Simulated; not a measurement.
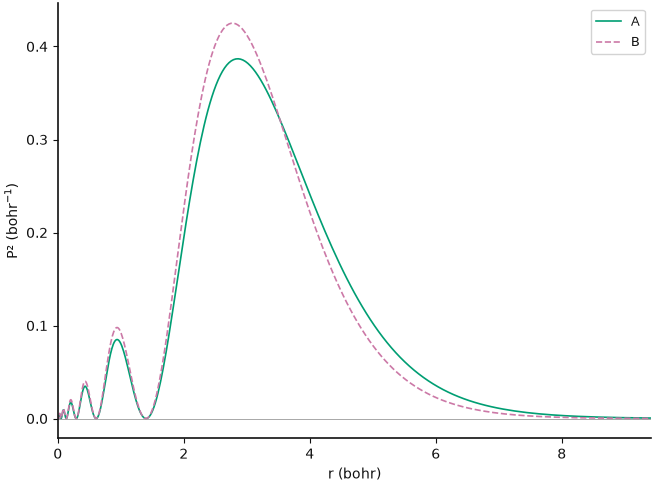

Two charge states of lawrencium were computed: Lr in [Rn] 5f14 7s2 7p1 (high spin); Lr⁺ in [Rn] 5f14 7s2. All numbers are computed, not measured: scalar-relativistic Kohn-Sham, PBE, spin-polarised, spherical densities, finite nucleus (the in-house radial solver).

The plot shows P² of the 7s up orbital in both runs (large components where relativistic).

Q: Assign A and B.

Answer: A is Lr in [Rn] 5f14 7s2 7p1 (high spin) (⟨r⟩ = 3.36 bohr, eigenvalue −6.68 eV); B is Lr⁺ in [Rn] 5f14 7s2 (⟨r⟩ = 3.18 bohr, eigenvalue −11.4 eV). Fewer electrons screen less, so the orbital shrinks.

Timing: of two timed runs behind this, the shorter took 2.5 s of wall time and the longer 2.8 s, on one thread (processor not recorded).
